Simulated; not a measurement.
C2H4ClOSi (SMILES C=C[Si](O)Cl) (doublet)

| atom | x (Å) | y (Å) | z (Å) |
| --- | --- | --- | --- |
| C | -0.6254 | -1.3529 | -0.5288 |
| C | -0.2069 | -0.7518 | 0.5840 |
| Si | 0.8417 | 0.7641 | 0.5532 |
| O | 0.7523 | 1.3774 | -0.9684 |
| Cl | 0.1548 | 2.1307 | 1.9502 |
| H | -0.4073 | -0.9465 | -1.5112 |
| H | -1.2103 | -2.2679 | -0.4994 |
| H | -0.4363 | -1.1909 | 1.5521 |
| H | 1.2259 | 2.1913 | -1.1487 |

Geometry: PBE0-D4/def2-TZVP.

The calculation used an electronic-structure code, UKS PBE0-D4/def2-TZVPP.

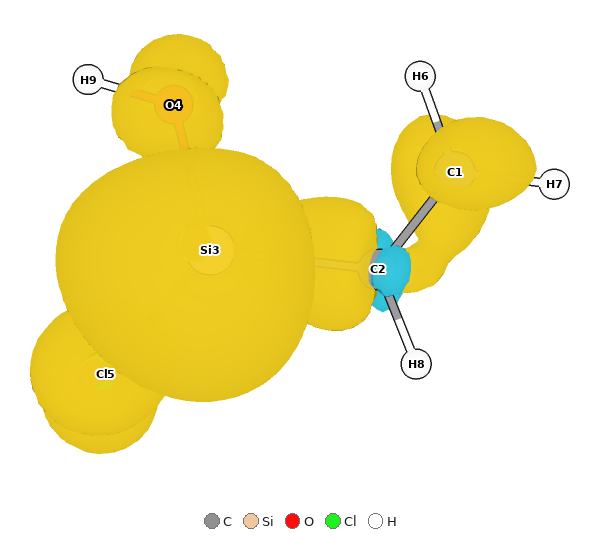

Figure 1. Isosurfaces of the spin density at +0.015 (yellow) and −0.015 e/Å³ (cyan), seen across its widest extent.

**Where is the unpaired spin?**

The unpaired spin (1 electron) lies mostly on Si3 (about 0.7), Cl5 (about 0.1) and O4 (about 0.1), in electrons by Hirshfeld's partition.

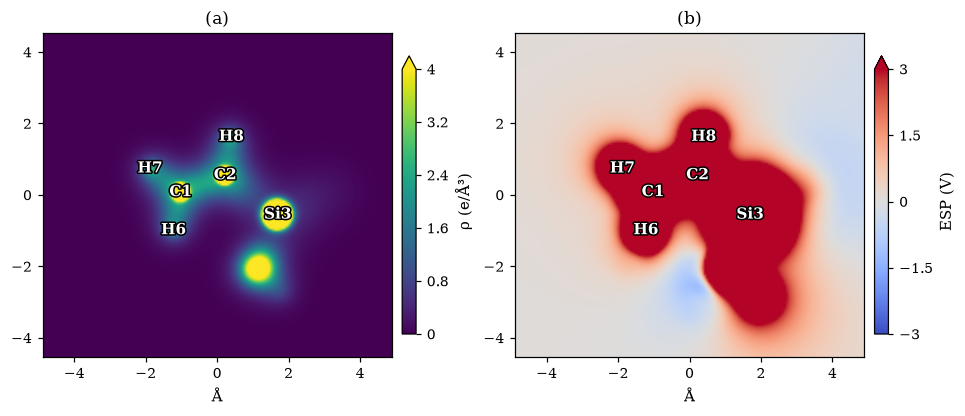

Figure 2. (a) total electron density; (b) molecular electrostatic potential on the plane of atoms C2, C1 and H7.

**Read the bonding off the picture.**

- The plane passes through C, Si and H nuclei.
- C–C (1.33 Å): ρ is about 2.4 e/Å³ halfway.
- C–Si (1.84 Å): ρ at the midpoint is about 1 e/Å³.
- C–H (1.09 Å): ρ at the midpoint is about 2.1 e/Å³.
- In this plane, outside the dense part of the molecule, the potential is most negative (−1.2 V) near O4, which lies off the plane.

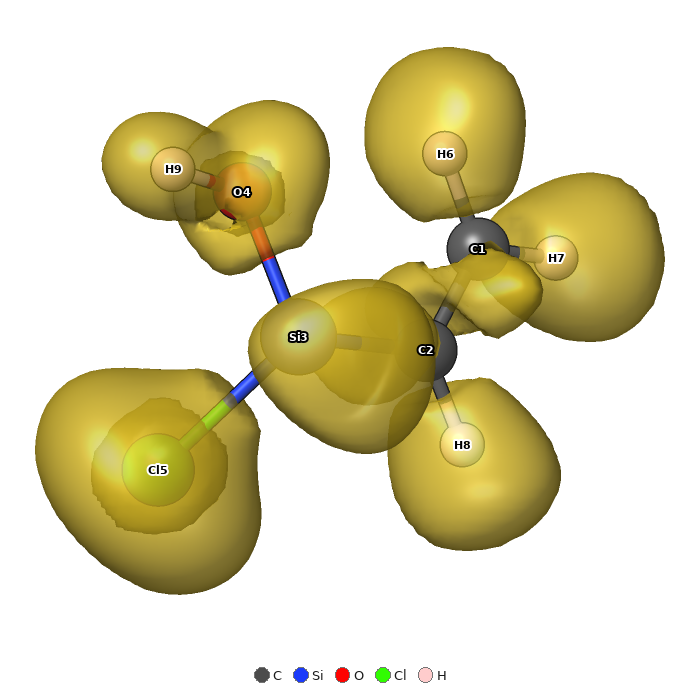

Figure 3. Isosurface of the ELF at 0.75 (yellow), seen at a tilt. Core shells and regions of very low density are left out.

**Where are the electrons localised?**

The ELF exceeds this value in one region between bonded C–C atoms (shared pairs), one region between bonded C–Si atoms (shared pairs), three regions around hydrogen nuclei, one region on Cl in which the atom's valence shell and bonds are merged, one lobe on Si, pointing away from the bonds (non-bonding electrons) and one joined region spread over several atoms (H, O), in which their bonds and any lone pairs are merged. Profiles from the grid: C–C (1.33 Å): the ELF peaks at about 0.90 between the atoms: a short, multiple covalent bond. Si–O (1.64 Å): the ELF peaks at about 0.90 between the atoms, as expected for a shared but strongly polarised pair.

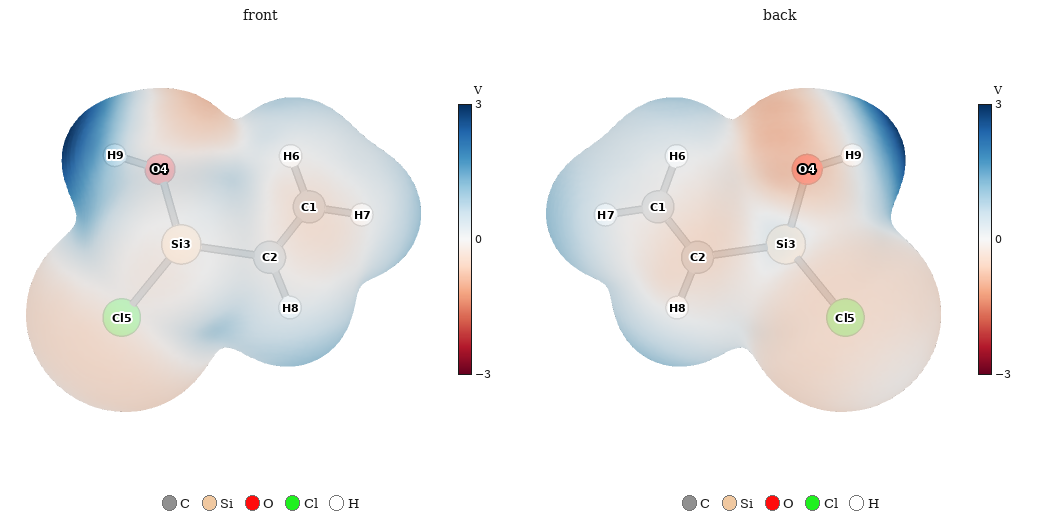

Figure 4. The molecular electrostatic potential painted on the density surface at 0.002 e/bohr³, seen from the front and from behind; red is negative and blue positive.

**Describe the electrostatic potential map.**

The most negative region (about −0.9 V, or −21 kcal/mol for a unit charge) lies over O4, the most positive (about +2.9 V, or +67 kcal/mol for a unit charge) over H9.

Cost: the PBE0-D4/def2-TZVPP single point behind this (9 atoms in its input) took 2.2 s on 4 threads of AMD EPYC 9R45. Command: `dft run in.yaml --threads 4 --pin off --events-out ev --progress --plain --max-ram 10444MiB`. The host was shared, so the time is rough. The program was a development build.
